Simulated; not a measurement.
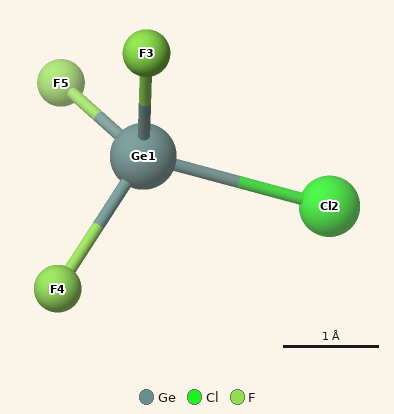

*The starting structure (ball-and-stick view, seen at a tilt; atoms are numbered from 1 in the order of the input). Sticks mark near contacts.*

Molecular dynamics, with input and output: GeClF3 (part 1 of 4)

System: GeClF3.
Method: RKS PBE-D4/def2-SVP.

It belongs to a series of runs on one base structure; here: dynamics from the start. Figures and captions count atoms from 1; the log counts them from 0 in places.

## Input file
```yaml
crystal:
  periodic: [false, false, false]
  atoms:
    - { symbol: Ge, position_ang: [0.000318, 0.0, 0.058854] }
    - { symbol: Cl, position_ang: [7.2e-05, 0.0, 2.178925] }
    - { symbol: F, position_ang: [1.609681, 0.0, -0.565163] }
    - { symbol: F, position_ang: [-0.804236, 1.393703, -0.565408] }
    - { symbol: F, position_ang: [-0.804236, -1.393703, -0.565408] }
basis:
  gaussian: { orbitals: def2-SVP }
hamiltonian:
  xc: pbe
  dispersion: d4
md:
  timestep: 2.0
  n_steps: 500
  ensemble: nve
  temperature: 1500.0
  initial_velocities: maxwell_boltzmann
  seed: 142456
```

Run on 2 threads of Arm Neoverse V2, 24 GiB of memory available, shared host.

Launched with:
```bash
dft run input.yaml --threads 2 --pin off --max-ram 3072MiB --backend cpu --events-out ev --progress --plain --runs-dir out
```

## Log
```
Engine: dft, aarch64-unknown-linux-gnu
Functional definition: PBE
  parameter kappa = 0.804
  parameter beta = 0.06672455060314922
  exchange = pbe_x(kappa = kappa, mu = beta*pi^2/3)
  correlation = pbe_c(beta = beta)
990 factors; their error is unknown
mean field evaluation 1: about -77151.6453 eV, gradient 5.8e1 eV
mean field evaluation 2: about -77128.5301 eV, gradient 1.4e2 eV
mean field evaluation 4: about -77156.6854 eV, gradient 4.9e0 eV
mean field evaluation 8: about -77156.7450 eV, gradient 2.2e-2 eV
mean field evaluation 16: about -77156.6723 eV, gradient 1.3e-5 eV
mean field -77156.67230555 eV, -2835.4554085581 hartree, gradient 1.3e-5 eV, S^2 0.000000; 0 other end points of the search recorded, 0 dependent functions left out
the calculation of the forces begins
reference -77156.67233239 eV, -2835.4554095446 hartree; 38, 38 occupied and 54, 54 virtual orbitals, 990 factors
md step     0: t =     0.00 fs  T =  1500.0 K  F+E_penalty+E_count = -77156.79092010 eV  E_kin = 0.581670 eV  conserved = -77156.20925010 eV  (26 SCF iters)
these checks for a lower state are left out or cut short: starts, cluster_reference, orbital_swaps, neighbouring_geometries, increment
990 factors; their error is unknown
mean field -77156.64789126 eV, -2835.4545113495 hartree, gradient 2.8e-5 eV, S^2 0.000000; 0 other end points of the search recorded, 0 dependent functions left out
the calculation of the forces begins
reference -77156.64791813 eV, -2835.4545123368 hartree; 38, 38 occupied and 54, 54 virtual orbitals, 990 factors
md step     1: t =     2.00 fs  T =  1437.6 K  F+E_penalty+E_count = -77156.76658629 eV  E_kin = 0.557480 eV  conserved = -77156.20910595 eV  (26 SCF iters)
[... from here on the SCF iterations and repeated set-up lines of each step are left out, up to the last step ...]
md step     2: t =     4.00 fs  T =  1265.1 K  F+E_penalty+E_count = -77156.69855033 eV  E_kin = 0.490593 eV  conserved = -77156.20795735 eV  (26 SCF iters)
md step     3: t =     6.00 fs  T =  1031.4 K  F+E_penalty+E_count = -77156.60598488 eV  E_kin = 0.399950 eV  conserved = -77156.20603475 eV  (26 SCF iters)
md step     4: t =     8.00 fs  T =   812.9 K  F+E_penalty+E_count = -77156.51933924 eV  E_kin = 0.315233 eV  conserved = -77156.20410580 eV  (26 SCF iters)
md step     5: t =    10.00 fs  T =   683.9 K  F+E_penalty+E_count = -77156.46839555 eV  E_kin = 0.265219 eV  conserved = -77156.20317689 eV  (26 SCF iters)
md step     6: t =    12.00 fs  T =   679.8 K  F+E_penalty+E_count = -77156.46736243 eV  E_kin = 0.263593 eV  conserved = -77156.20376895 eV  (26 SCF iters)
md step     7: t =    14.00 fs  T =   778.3 K  F+E_penalty+E_count = -77156.50729007 eV  E_kin = 0.301816 eV  conserved = -77156.20547387 eV  (27 SCF iters)
md step     8: t =    16.00 fs  T =   914.6 K  F+E_penalty+E_count = -77156.56195648 eV  E_kin = 0.354646 eV  conserved = -77156.20731067 eV  (26 SCF iters)
md step     9: t =    18.00 fs  T =  1015.6 K  F+E_penalty+E_count = -77156.60229228 eV  E_kin = 0.393822 eV  conserved = -77156.20846987 eV  (26 SCF iters)
md step    10: t =    20.00 fs  T =  1031.9 K  F+E_penalty+E_count = -77156.60883085 eV  E_kin = 0.400134 eV  conserved = -77156.20869686 eV  (26 SCF iters)
md step    11: t =    22.00 fs  T =   949.3 K  F+E_penalty+E_count = -77156.57627740 eV  E_kin = 0.368115 eV  conserved = -77156.20816236 eV  (26 SCF iters)
md step    12: t =    24.00 fs  T =   784.8 K  F+E_penalty+E_count = -77156.51149664 eV  E_kin = 0.304311 eV  conserved = -77156.20718590 eV  (26 SCF iters)
md step    13: t =    26.00 fs  T =   574.5 K  F+E_penalty+E_count = -77156.42885194 eV  E_kin = 0.222791 eV  conserved = -77156.20606064 eV  (27 SCF iters)
md step    14: t =    28.00 fs  T =   362.6 K  F+E_penalty+E_count = -77156.34561058 eV  E_kin = 0.140606 eV  conserved = -77156.20500465 eV  (27 SCF iters)
md step    15: t =    30.00 fs  T =   191.1 K  F+E_penalty+E_count = -77156.27830098 eV  E_kin = 0.074115 eV  conserved = -77156.20418630 eV  (27 SCF iters)
md step    16: t =    32.00 fs  T =    93.1 K  F+E_penalty+E_count = -77156.23983363 eV  E_kin = 0.036091 eV  conserved = -77156.20374300 eV  (27 SCF iters)
md step    17: t =    34.00 fs  T =    86.3 K  F+E_penalty+E_count = -77156.23721536 eV  E_kin = 0.033457 eV  conserved = -77156.20375856 eV  (28 SCF iters)
md step    18: t =    36.00 fs  T =   170.1 K  F+E_penalty+E_count = -77156.27019651 eV  E_kin = 0.065964 eV  conserved = -77156.20423238 eV  (26 SCF iters)
md step    19: t =    38.00 fs  T =   325.5 K  F+E_penalty+E_count = -77156.33128956 eV  E_kin = 0.126211 eV  conserved = -77156.20507846 eV  (27 SCF iters)
md step    20: t =    40.00 fs  T =   518.4 K  F+E_penalty+E_count = -77156.40717182 eV  E_kin = 0.201017 eV  conserved = -77156.20615487 eV  (27 SCF iters)
md step    21: t =    42.00 fs  T =   706.0 K  F+E_penalty+E_count = -77156.48105005 eV  E_kin = 0.273764 eV  conserved = -77156.20728639 eV  (27 SCF iters)
md step    22: t =    44.00 fs  T =   844.3 K  F+E_penalty+E_count = -77156.53564744 eV  E_kin = 0.327400 eV  conserved = -77156.20824707 eV  (26 SCF iters)
md step    23: t =    46.00 fs  T =   898.0 K  F+E_penalty+E_count = -77156.55696195 eV  E_kin = 0.348224 eV  conserved = -77156.20873843 eV  (26 SCF iters)
md step    24: t =    48.00 fs  T =   852.2 K  F+E_penalty+E_count = -77156.53892888 eV  E_kin = 0.330485 eV  conserved = -77156.20844361 eV  (26 SCF iters)
md step    25: t =    50.00 fs  T =   724.1 K  F+E_penalty+E_count = -77156.48801186 eV  E_kin = 0.280801 eV  conserved = -77156.20721079 eV  (26 SCF iters)
md step    26: t =    52.00 fs  T =   566.2 K  F+E_penalty+E_count = -77156.42490036 eV  E_kin = 0.219572 eV  conserved = -77156.20532832 eV  (27 SCF iters)
md step    27: t =    54.00 fs  T =   453.3 K  F+E_penalty+E_count = -77156.37941684 eV  E_kin = 0.175782 eV  conserved = -77156.20363464 eV  (26 SCF iters)
md step    28: t =    56.00 fs  T =   450.2 K  F+E_penalty+E_count = -77156.37766112 eV  E_kin = 0.174561 eV  conserved = -77156.20310003 eV  (27 SCF iters)
md step    29: t =    58.00 fs  T =   576.7 K  F+E_penalty+E_count = -77156.42772907 eV  E_kin = 0.223639 eV  conserved = -77156.20409032 eV  (25 SCF iters)
md step    30: t =    60.00 fs  T =   795.2 K  F+E_penalty+E_count = -77156.51442950 eV  E_kin = 0.308378 eV  conserved = -77156.20605143 eV  (26 SCF iters)
md step    31: t =    62.00 fs  T =  1030.0 K  F+E_penalty+E_count = -77156.60736991 eV  E_kin = 0.399394 eV  conserved = -77156.20797590 eV  (26 SCF iters)
md step    32: t =    64.00 fs  T =  1203.9 K  F+E_penalty+E_count = -77156.67594228 eV  E_kin = 0.466835 eV  conserved = -77156.20910712 eV  (26 SCF iters)
md step    33: t =    66.00 fs  T =  1268.4 K  F+E_penalty+E_count = -77156.70111153 eV  E_kin = 0.491878 eV  conserved = -77156.20923400 eV  (25 SCF iters)
md step    34: t =    68.00 fs  T =  1214.1 K  F+E_penalty+E_count = -77156.67932425 eV  E_kin = 0.470789 eV  conserved = -77156.20853531 eV  (26 SCF iters)
md step    35: t =    70.00 fs  T =  1064.9 K  F+E_penalty+E_count = -77156.62027345 eV  E_kin = 0.412934 eV  conserved = -77156.20733952 eV  (26 SCF iters)
md step    36: t =    72.00 fs  T =   866.2 K  F+E_penalty+E_count = -77156.54191047 eV  E_kin = 0.335902 eV  conserved = -77156.20600829 eV  (26 SCF iters)
md step    37: t =    74.00 fs  T =   670.1 K  F+E_penalty+E_count = -77156.46473148 eV  E_kin = 0.259859 eV  conserved = -77156.20487255 eV  (27 SCF iters)
md step    38: t =    76.00 fs  T =   521.6 K  F+E_penalty+E_count = -77156.40644691 eV  E_kin = 0.202266 eV  conserved = -77156.20418085 eV  (27 SCF iters)
md step    39: t =    78.00 fs  T =   448.5 K  F+E_penalty+E_count = -77156.37796941 eV  E_kin = 0.173932 eV  conserved = -77156.20403743 eV  (27 SCF iters)
md step    40: t =    80.00 fs  T =   457.2 K  F+E_penalty+E_count = -77156.38167739 eV  E_kin = 0.177299 eV  conserved = -77156.20437847 eV  (27 SCF iters)
md step    41: t =    82.00 fs  T =   534.4 K  F+E_penalty+E_count = -77156.41227347 eV  E_kin = 0.207241 eV  conserved = -77156.20503256 eV  (27 SCF iters)
md step    42: t =    84.00 fs  T =   653.8 K  F+E_penalty+E_count = -77156.45936376 eV  E_kin = 0.253542 eV  conserved = -77156.20582179 eV  (27 SCF iters)
md step    43: t =    86.00 fs  T =   783.1 K  F+E_penalty+E_count = -77156.51028533 eV  E_kin = 0.303664 eV  conserved = -77156.20662168 eV  (26 SCF iters)
md step    44: t =    88.00 fs  T =   889.5 K  F+E_penalty+E_count = -77156.55225901 eV  E_kin = 0.344912 eV  conserved = -77156.20734734 eV  (26 SCF iters)
md step    45: t =    90.00 fs  T =   944.1 K  F+E_penalty+E_count = -77156.57400116 eV  E_kin = 0.366108 eV  conserved = -77156.20789350 eV  (26 SCF iters)
md step    46: t =    92.00 fs  T =   927.0 K  F+E_penalty+E_count = -77156.56758077 eV  E_kin = 0.359489 eV  conserved = -77156.20809144 eV  (26 SCF iters)
md step    47: t =    94.00 fs  T =   833.8 K  F+E_penalty+E_count = -77156.53106238 eV  E_kin = 0.323325 eV  conserved = -77156.20773784 eV  (26 SCF iters)
md step    48: t =    96.00 fs  T =   682.4 K  F+E_penalty+E_count = -77156.47136943 eV  E_kin = 0.264631 eV  conserved = -77156.20673805 eV  (26 SCF iters)
md step    49: t =    98.00 fs  T =   515.8 K  F+E_penalty+E_count = -77156.40528850 eV  E_kin = 0.200001 eV  conserved = -77156.20528727 eV  (27 SCF iters)
md step    50: t =   100.00 fs  T =   392.1 K  F+E_penalty+E_count = -77156.35598575 eV  E_kin = 0.152034 eV  conserved = -77156.20395208 eV  (26 SCF iters)
md step    51: t =   102.00 fs  T =   363.0 K  F+E_penalty+E_count = -77156.34420240 eV  E_kin = 0.140765 eV  conserved = -77156.20343759 eV  (27 SCF iters)
md step    52: t =   104.00 fs  T =   447.9 K  F+E_penalty+E_count = -77156.37777388 eV  E_kin = 0.173668 eV  conserved = -77156.20410624 eV  (27 SCF iters)
md step    53: t =   106.00 fs  T =   620.8 K  F+E_penalty+E_count = -77156.44638978 eV  E_kin = 0.240717 eV  conserved = -77156.20567284 eV  (26 SCF iters)
md step    54: t =   108.00 fs  T =   821.4 K  F+E_penalty+E_count = -77156.52589576 eV  E_kin = 0.318509 eV  conserved = -77156.20738675 eV  (26 SCF iters)
md step    55: t =   110.00 fs  T =   982.7 K  F+E_penalty+E_count = -77156.58955870 eV  E_kin = 0.381057 eV  conserved = -77156.20850211 eV  (26 SCF iters)
md step    56: t =   112.00 fs  T =  1059.4 K  F+E_penalty+E_count = -77156.61946612 eV  E_kin = 0.410830 eV  conserved = -77156.20863611 eV  (26 SCF iters)
md step    57: t =   114.00 fs  T =  1043.8 K  F+E_penalty+E_count = -77156.61261114 eV  E_kin = 0.404750 eV  conserved = -77156.20786113 eV  (26 SCF iters)
md step    58: t =   116.00 fs  T =   962.9 K  F+E_penalty+E_count = -77156.57999891 eV  E_kin = 0.373387 eV  conserved = -77156.20661225 eV  (26 SCF iters)
md step    59: t =   118.00 fs  T =   862.9 K  F+E_penalty+E_count = -77156.54010878 eV  E_kin = 0.334632 eV  conserved = -77156.20547651 eV  (27 SCF iters)
md step    60: t =   120.00 fs  T =   786.9 K  F+E_penalty+E_count = -77156.51003004 eV  E_kin = 0.305132 eV  conserved = -77156.20489801 eV  (27 SCF iters)
md step    61: t =   122.00 fs  T =   757.6 K  F+E_penalty+E_count = -77156.49872501 eV  E_kin = 0.293777 eV  conserved = -77156.20494832 eV  (27 SCF iters)
md step    62: t =   124.00 fs  T =   774.5 K  F+E_penalty+E_count = -77156.50571488 eV  E_kin = 0.300347 eV  conserved = -77156.20536761 eV  (26 SCF iters)
md step    63: t =   126.00 fs  T =   822.3 K  F+E_penalty+E_count = -77156.52468115 eV  E_kin = 0.318859 eV  conserved = -77156.20582221 eV  (27 SCF iters)
md step    64: t =   128.00 fs  T =   882.5 K  F+E_penalty+E_count = -77156.54836069 eV  E_kin = 0.342234 eV  conserved = -77156.20612676 eV  (27 SCF iters)
md step    65: t =   130.00 fs  T =   941.7 K  F+E_penalty+E_count = -77156.57147309 eV  E_kin = 0.365190 eV  conserved = -77156.20628357 eV  (26 SCF iters)
md step    66: t =   132.00 fs  T =   991.6 K  F+E_penalty+E_count = -77156.59091734 eV  E_kin = 0.384517 eV  conserved = -77156.20640083 eV  (26 SCF iters)
md step    67: t =   134.00 fs  T =  1025.8 K  F+E_penalty+E_count = -77156.60437612 eV  E_kin = 0.397801 eV  conserved = -77156.20657496 eV  (26 SCF iters)
md step    68: t =   136.00 fs  T =  1037.1 K  F+E_penalty+E_count = -77156.60899787 eV  E_kin = 0.402175 eV  conserved = -77156.20682251 eV  (26 SCF iters)
md step    69: t =   138.00 fs  T =  1016.5 K  F+E_penalty+E_count = -77156.60123634 eV  E_kin = 0.394182 eV  conserved = -77156.20705457 eV  (26 SCF iters)
md step    70: t =   140.00 fs  T =   957.1 K  F+E_penalty+E_count = -77156.57823258 eV  E_kin = 0.371136 eV  conserved = -77156.20709626 eV  (27 SCF iters)
md step    71: t =   142.00 fs  T =   860.2 K  F+E_penalty+E_count = -77156.54034588 eV  E_kin = 0.333562 eV  conserved = -77156.20678341 eV  (27 SCF iters)
md step    72: t =   144.00 fs  T =   741.1 K  F+E_penalty+E_count = -77156.49346021 eV  E_kin = 0.287377 eV  conserved = -77156.20608361 eV  (27 SCF iters)
md step    73: t =   146.00 fs  T =   629.1 K  F+E_penalty+E_count = -77156.44915735 eV  E_kin = 0.243936 eV  conserved = -77156.20522168 eV  (27 SCF iters)
md step    74: t =   148.00 fs  T =   558.0 K  F+E_penalty+E_count = -77156.42105076 eV  E_kin = 0.216389 eV  conserved = -77156.20466160 eV  (27 SCF iters)
md step    75: t =   150.00 fs  T =   549.2 K  F+E_penalty+E_count = -77156.41780755 eV  E_kin = 0.212970 eV  conserved = -77156.20483778 eV  (27 SCF iters)
md step    76: t =   152.00 fs  T =   595.9 K  F+E_penalty+E_count = -77156.43686170 eV  E_kin = 0.231065 eV  conserved = -77156.20579620 eV  (26 SCF iters)
md step    77: t =   154.00 fs  T =   662.3 K  F+E_penalty+E_count = -77156.46390588 eV  E_kin = 0.256825 eV  conserved = -77156.20708066 eV  (26 SCF iters)
md step    78: t =   156.00 fs  T =   700.7 K  F+E_penalty+E_count = -77156.47970949 eV  E_kin = 0.271705 eV  conserved = -77156.20800411 eV  (26 SCF iters)
md step    79: t =   158.00 fs  T =   676.5 K  F+E_penalty+E_count = -77156.47038577 eV  E_kin = 0.262320 eV  conserved = -77156.20806597 eV  (25 SCF iters)
md step    80: t =   160.00 fs  T =   587.1 K  F+E_penalty+E_count = -77156.43489684 eV  E_kin = 0.227653 eV  conserved = -77156.20724407 eV  (26 SCF iters)
md step    81: t =   162.00 fs  T =   462.5 K  F+E_penalty+E_count = -77156.38537679 eV  E_kin = 0.179363 eV  conserved = -77156.20601419 eV  (27 SCF iters)
md step    82: t =   164.00 fs  T =   348.2 K  F+E_penalty+E_count = -77156.34005759 eV  E_kin = 0.135007 eV  conserved = -77156.20505064 eV  (27 SCF iters)
md step    83: t =   166.00 fs  T =   279.9 K  F+E_penalty+E_count = -77156.31330886 eV  E_kin = 0.108543 eV  conserved = -77156.20476593 eV  (27 SCF iters)
md step    84: t =   168.00 fs  T =   269.1 K  F+E_penalty+E_count = -77156.30942496 eV  E_kin = 0.104348 eV  conserved = -77156.20507652 eV  (27 SCF iters)
md step    85: t =   170.00 fs  T =   304.4 K  F+E_penalty+E_count = -77156.32360589 eV  E_kin = 0.118023 eV  conserved = -77156.20558297 eV  (27 SCF iters)
md step    86: t =   172.00 fs  T =   365.5 K  F+E_penalty+E_count = -77156.34767517 eV  E_kin = 0.141735 eV  conserved = -77156.20594047 eV  (27 SCF iters)
md step    87: t =   174.00 fs  T =   436.4 K  F+E_penalty+E_count = -77156.37529543 eV  E_kin = 0.169239 eV  conserved = -77156.20605629 eV  (27 SCF iters)
md step    88: t =   176.00 fs  T =   509.7 K  F+E_penalty+E_count = -77156.40366503 eV  E_kin = 0.197632 eV  conserved = -77156.20603272 eV  (27 SCF iters)
md step    89: t =   178.00 fs  T =   583.4 K  F+E_penalty+E_count = -77156.43225744 eV  E_kin = 0.226235 eV  conserved = -77156.20602223 eV  (26 SCF iters)
md step    90: t =   180.00 fs  T =   656.3 K  F+E_penalty+E_count = -77156.46063556 eV  E_kin = 0.254503 eV  conserved = -77156.20613239 eV  (26 SCF iters)
md step    91: t =   182.00 fs  T =   723.4 K  F+E_penalty+E_count = -77156.48689938 eV  E_kin = 0.280529 eV  conserved = -77156.20637088 eV  (27 SCF iters)
md step    92: t =   184.00 fs  T =   776.1 K  F+E_penalty+E_count = -77156.50760115 eV  E_kin = 0.300966 eV  conserved = -77156.20663524 eV  (27 SCF iters)
md step    93: t =   186.00 fs  T =   805.9 K  F+E_penalty+E_count = -77156.51927530 eV  E_kin = 0.312527 eV  conserved = -77156.20674837 eV  (27 SCF iters)
md step    94: t =   188.00 fs  T =   811.0 K  F+E_penalty+E_count = -77156.52102360 eV  E_kin = 0.314481 eV  conserved = -77156.20654289 eV  (27 SCF iters)
md step    95: t =   190.00 fs  T =   801.8 K  F+E_penalty+E_count = -77156.51688303 eV  E_kin = 0.310910 eV  conserved = -77156.20597288 eV  (26 SCF iters)
md step    96: t =   192.00 fs  T =   802.0 K  F+E_penalty+E_count = -77156.51622986 eV  E_kin = 0.310999 eV  conserved = -77156.20523135 eV  (27 SCF iters)
```

Cost: the PBE-D4/def2-SVP dynamics run behind this (5 atoms in its input) took 8.4 min on 2 threads of Arm Neoverse V2. The machine was shared, and the program was a development build.
